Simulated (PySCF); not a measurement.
**Run report: Ge₃ (charge +1), frequency calculation**

- system: Ge₃, charge +1, multiplicity 2
- method: UKS-based PBE0, Ge def2-TZVP; non-relativistic Hamiltonian; density fitting (PySCF 2.14.0)

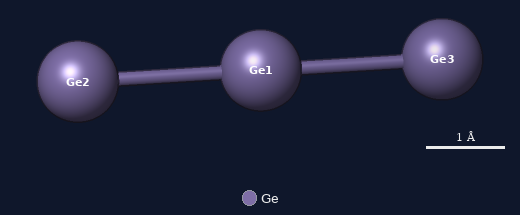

*The input geometry (ball-and-stick view, seen at a tilt; atoms are numbered from 1 in the order of the input). Sticks mark near contacts.*

Bond lengths as drawn: Ge–Ge 2.37 to 2.39 Å.

Input
```python
from pyscf import gto, scf, dft
mol = gto.M(atom='''
Ge     0.000000    -0.000000    -0.006829
Ge    -0.000000     0.000000     2.380008
Ge     0.000000    -0.000000    -2.373179''',
    basis={'Ge': 'def2-TZVP'},
    charge=1, spin=1)
mf = dft.UKS(mol, xc='PBE0')
mf.grids.atom_grid = (75, 302)
aux = {'Ge': 'def2-universal-JKFIT'}
mf = mf.density_fit(auxbasis=aux)
mf.conv_tol = 1e-09
mf.diis_space = 10
mf.max_cycle = 60
mf.verbose = 4
mf.kernel()
```

The script is an equivalent of the set-up of the self-consistent field. The run itself was carried out by a driver, which started from the orbitals of the step before it where there was one and computed the further properties.

Hardware: 4 threads of Arm Neoverse V2, 24 GiB of memory available, shared host.

Launch command:
```bash
OMP_NUM_THREADS=4 python axn.py task.json out
```

The program's output
```
init E= -6229.89968334532
  alpha nocc = 48  HOMO = -0.408019247736723  LUMO = -0.302083581842185
  beta  nocc = 47  HOMO = -0.401734917138412  LUMO = -0.33568278727271
  HOMO = -0.401734917138  LUMO = -0.335682787273  gap/eV = 1.79737
cycle= 1 E= -6229.89968334531  delta_E= 1e-11  |g|= 1.09e-06  |ddm|= 1.9e-06
  alpha nocc = 48  HOMO = -0.408019142761019  LUMO = -0.302083401646173
  beta  nocc = 47  HOMO = -0.401735227121114  LUMO = -0.335682933594583
  HOMO = -0.401735227121  LUMO = -0.335682933595  gap/eV = 1.79737
Extra cycle  E= -6229.89968334531  delta_E= -9.09e-13  |g|= 2.78e-06  |ddm|= 4.43e-06
converged SCF energy = -6229.89968334531  <S^2> = 1.0887634  2S+1 = 2.3140988
```

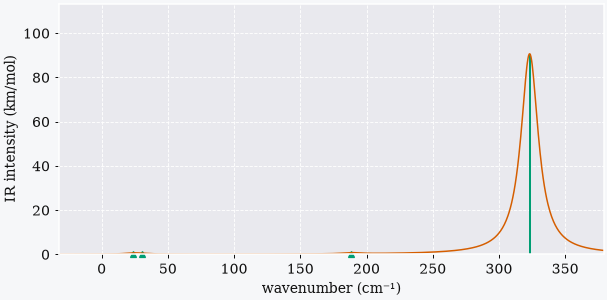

*Harmonic infrared spectrum, unscaled: sticks (degenerate modes added up, dark ones marked on the axis) with a Lorentzian envelope of 16 cm⁻¹ full width, scaled to the tallest stick.*

4 modes from 24 to 323 cm⁻¹, none imaginary. The strongest line is at 323 cm⁻¹ (91 km/mol). All modes, in cm⁻¹ (km/mol): 24 (0.6), 30 (0.2), 189 (0.5), 323 (91). The two bends of a linear molecule should be equal; they aren't, because the electronic state found breaks the axial symmetry.

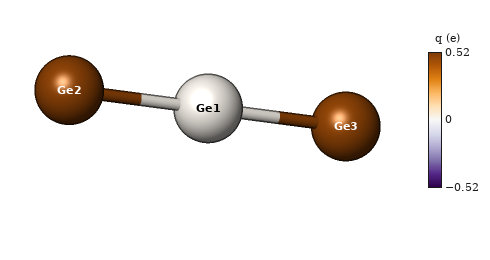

*Mulliken charges, as the colour of each atom (ball-and-stick view, seen at a tilt; atoms are numbered from 1 in the order of the input).*

By element: Ge +0.02 to +0.49 e.

Results in brief

| quantity | value |
| --- | --- |
| outcome | converged |
| total energy | −6229.899683 hartree |
| ⟨S²⟩ | 1.089 |
| zero-point energy | 0.001289 hartree |
| wavenumbers, lowest and highest | 24 and 323 cm⁻¹ |
| wall time | 89 s (CPU time 4.7 min) |
| peak memory | 1.2 GiB |

Notes

Checks after the run noted: the SCF density has lower symmetry than the nuclear frame; a mode under 25 cm-1 is near the numerical noise; spin contamination. ⟨S²⟩ is 1.09 against 0.75 for a pure state: the solution is spin-contaminated.
